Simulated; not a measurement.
# Band gap of InS (GaSe type monolayer) from density functionals to GW, part 2 of 2

Aim: the gap of InS (GaSe type monolayer) at several levels of theory on one structure, with the time that each takes.

Density functionals, hybrids and G0W0, plane waves, PAW. Known limits of the many-body steps: finite bands, screening cutoff and k mesh; no spin-orbit coupling in G0W0; d shells not analysed; screening cutoff under 40 eV in some runs.

So far. Step 3 (PBE+SOC on the 6×6×1 mesh): Over mesh and listed points the gap is 1.854 eV, from k = (0.100, 0.100, 0.000) to k = Γ. The least direct gap found is 1.940 eV, at k = Γ. On the 6×6×1 mesh alone the same run gives 1.859 eV, so that mesh misses an edge of PBE+SOC: 1.859 − 1.854 = +0.005 eV. PBE+SOC against PBE: 1.854 − 1.854 = +0.000 eV, with the same mesh, set of files (read in its fully relativistic form for the spin-orbit run) and cutoff, and both edges at the same k points.

## Step 5: G0W0@PBE, 6×6×1 mesh, 350 empty bands, screening to 50 eV, PAW set soft_1 files

G0W0 replaces the xc potential by a self-energy built once from the orbitals of the start. Levels are corrected in the window of bands that the input names, at points of the mesh.

This step: G0W0 on PBE, plane waves, PAW; PAW set soft_1.

input.yaml reads:

```yaml
crystal:
  lattice:
    - [3.8746900943, 0.0, 0.0]
    - [-1.9373450472, 3.3555800535, 0.0]
    - [0.0, 0.0, 33.6]
  atoms:
    - { symbol: In, position: [0.3333333333, 0.6666666667, 0.5416468838] }
    - { symbol: In, position: [0.3333333333, 0.6666666667, 0.4583531162] }
    - { symbol: S, position: [0.6666666667, 0.3333333333, 0.5771880824] }
    - { symbol: S, position: [0.6666666667, 0.3333333333, 0.4228119176] }
  periodic: [true, true, false]
kpoints:
  mp_grid: { grid: [6, 6, 1] }
hamiltonian:
  xc: pbe
  pseudopotentials: { kind: paw, paw: { folder: soft_1 } }
scf:
  occupations: { method: fixed }
  convergence: { dr2_threshold: 1.0e-10 }
gw:
  n_empty_bands: 350
  ecut_chi: 50.0
  qp_bands: [v2, c2]
  qp_kpoints: band_edges
  screening: { model: contour_deformation }
```

Launch:

```sh
$ dft run input.yaml --threads 8 --pin off --max-ram 17510MiB --backend cpu --events-out ev --progress --plain --runs-dir out
```

Numbers of over 12 decimals in the logs are rounded to 6 here.

Output:

```text
[...]
Crystal: 4 atoms, lattice volume = 436.862 Å³
Basis set: ecut = 420 eV, 8657 PW (Γ)
Bands: 23, of which v1, the nominal top of the filled ones, is band 19 counted from 1 (18 counted from 0)
Symmetry: 12 space group operations
[...]
k-points: 7 of 36 (time reversal used)
[...]
1    21     -2.4524    -7.4734    -3.5870   -11.8409  0.7766    -1.6574    -1.6718  root
[...]
6    18     -7.7791   -17.6217     2.6920   -14.3444  0.7101    -8.3779    -8.3645  root
     6    19     -7.2946   -15.1387     1.4157   -13.0699  0.7601    -7.9570    -7.9476  root
     6    20     -3.6757    -7.2372    -2.9823   -10.7410  0.7814    -3.1490    -3.1543  root
     6    21     -2.8666   -10.4528    -3.4774   -15.0048  0.7663    -1.7634    -1.7920  root
[key lines of the parts left out:]
SCF converged after 11 iterations
Free energy (F): -13002.066605 eV
Fermi energy:    -6.407389 eV
```

Wall time 97 s (8 threads of Arm Neoverse V2, shared host); peak memory 6.2 GiB.

Numbers from this step:

```yaml
bands_summed: 369
plane_waves_in_the_screening_matrix: 339
g0w0_gap_over_the_corrected_points: 3.189 eV
k_of_the_valence_top: 0, 0.1667, 0
k_of_the_conduction_bottom: 0, 0, 0
starting_gap_on_the_mesh: 1.857 eV
z_at_the_valence_top: 0.7486
z_at_the_conduction_bottom: 0.7801
least_direct_g0w0_gap_over_the_corrected_points: 3.286 eV
```

Over all 7 irreducible mesh points the G0W0 gap is 3.189 eV, from k = (0.000, 0.167, 0.000) to k = Γ. The PBE gap of this run on the mesh is 1.857 eV. The two states that bound the G0W0 gap lie that far apart at the start, so the correction of the gap is 3.189 − 1.857 = +1.332 eV.

## Step 6: The ladder

Each gap is the least one over the points named; times are wall times on shared hosts, not benchmarks. A G0W0 time includes the run's own self-consistent start. Runs with listed points see these and the mesh alone, so an edge that moves elsewhere is missed. Rows marked * are further runs, not shown as steps, whose inputs differ from the G0W0 step on the same start in the columns given; solver thresholds can differ too.

```csv
level,mesh,"files, cutoff","bands summed, screening",points,gap (eV),valence top,conduction bottom,least direct gap (eV),time
PBE,6×6×1,"soft_1 PAW, 420 eV",-,mesh and path,1.854,"(0.100, 0.100, 0.000)",Γ,1.942,3.2 s
PBE+SOC,6×6×1,"soft_1 PAW, 420 eV",-,mesh and listed points,1.854,"(0.100, 0.100, 0.000)",Γ,1.940,9.9 s
HSE06,3×3×1,"soft_1 PAW, 420 eV",-,mesh and listed points,2.731,"(0.100, 0.100, 0.000)",Γ,2.801,22 s
G0W0@PBE*,6×6×1,"soft_1 PAW, 420 eV","165, 28 eV",all 7 irreducible mesh points,3.202,"(0.000, 0.167, 0.000)",Γ,3.319,25 s
G0W0@PBE,6×6×1,"soft_1 PAW, 420 eV","369, 50 eV",all 7 irreducible mesh points,3.189,"(0.000, 0.167, 0.000)",Γ,3.286,97 s
```

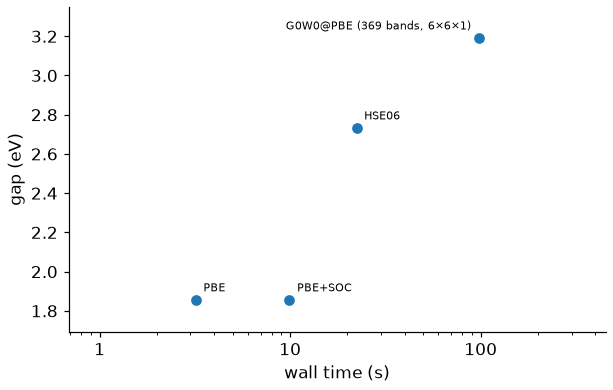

Gap against wall time for the runs shown as steps.

## Step 7: Summary of results

| Property | Result |
| --- | --- |
| PBE, over mesh and path | 1.854 eV |
| PBE+SOC, over mesh and listed points | 1.854 eV |
| HSE06, over mesh and listed points | 2.731 eV |
| G0W0@PBE (369 bands, 6×6×1), over all 7 irreducible mesh points | 3.189 eV |
| known limits | finite bands, screening cutoff and k mesh; no spin-orbit coupling in G0W0; d shells not analysed; screening cutoff under 40 eV in some runs |

The rows run from 1.854 eV (PBE+SOC) to 3.202 eV (G0W0@PBE (165 bands, 6×6×1)). They differ in mesh, bands and screening cutoff of G0W0 and the points over which the gap was sought as well as in level, so only pairs that share these are like for like. PBE+SOC against PBE: 1.854 − 1.854 = +0.000 eV, with the same mesh, set of files (read in its fully relativistic form for the spin-orbit run) and cutoff, and both edges at the same k points. The spin-orbit run sees mesh and listed points alone, so its gap is an upper bound: the coupling can move an edge off these points, the more so as this crystal has no centre of inversion, and the change over the zone, its sign included where it is small, is not known. G0W0@PBE (369 bands, 6×6×1) moves the gap of its own start on the mesh by 3.189 − 1.857 = +1.332 eV, between the same two levels. Over mesh and path, PBE puts the valence top at k = (0.100, 0.100, 0.000), where no G0W0 correction was computed. The G0W0 gap over the whole zone is therefore not known from this run; at its settings it can only be equal to or under the 3.189 eV found, and no correction is carried over from another point. For the start itself the gap is 1.854 eV over mesh and path and 1.857 eV on the mesh of the G0W0 run. What spin-orbit coupling does to the G0W0 levels was not computed, so no sum with the G0W0 gap is formed. For G0W0@PBE: from 165 bands and 28 eV to 369 bands and 50 eV the gap moves by 3.189 − 3.202 = −0.013 eV; bands and screening cutoff rise together, so their parts are not told apart. Two runs can't test a law of convergence, so the limit is not known. The G0W0 runs are scalar-relativistic. One-shot GW is known to converge slowly in bands for compounds with shallow d shells. The cell holds In; the filling of the d shell and its place against the gap were not analysed here. No pair of G0W0 runs that differ in the mesh alone is shown (6×6×1 is a supercell whose nearest images lie 23 Å apart), so the error from the mesh is not known here. G0W0 is shown with one set of atomic data (soft_1 PAW), so the error from the files is not known here. A screening cutoff under 40 eV is crude: G0W0@PBE with 165 bands at 28 eV.

[Paths, hosts, dates, memory and timing lines, banners, echoed tables and standing remarks are left out of the program output.]

[Logs are printed without paths, hosts, clocks, repeated set-up lines and the standing remarks that a program may print on its own settings, such as how far it seeks lower states.]

[Runs of the session that timed out or met a known fault of the program may be left out.]

[Cells called generated may have been cut or substituted from an entry of the Crystallography Open Database or the Materials Project.]

[Hosts, paths, dates, database ids (printed as entryN), source tags and the programs' standing remarks are cut or masked in the printed files.]
